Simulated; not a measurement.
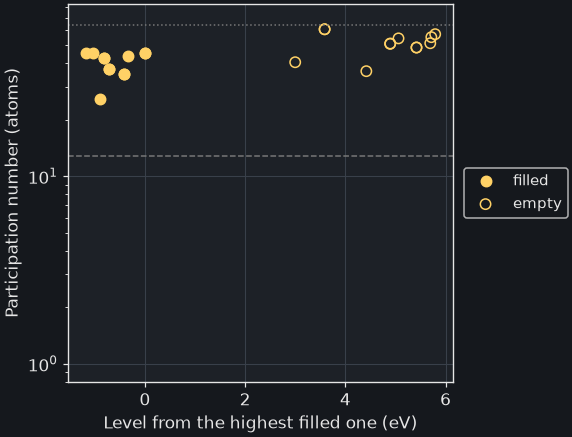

Levels near the gap of a 64-atom cell against the number of atoms over which each spreads (dotted: all atoms; dashed: a fifth of them). Host SiC with O on a site of C.

Calculation on Si32C31O (defect cell), 64 atoms in the cell, cell charge +2 e.

Computed with an electronic-structure code: DFT, HSE06, PAW, plane waves, one k point, (0.25, 0.25, 0.25), 420 eV cutoff.

Q: Which of these levels are localised (under the dashed line)?

A: No level is localised: every one shown spreads over more than a fifth of the cell's atoms.

Q: How far apart are the highest filled and the lowest empty level?

A: The lowest empty level lies 3.00 eV above the highest filled one.

One k point in a finite cell, so levels carry errors of tenths of an eV.

Run time: the HSE06 single point behind this (64 atoms in its input) took 97 s on 7 threads of Arm Neoverse V2. The host was shared with other jobs. The program was a development build.
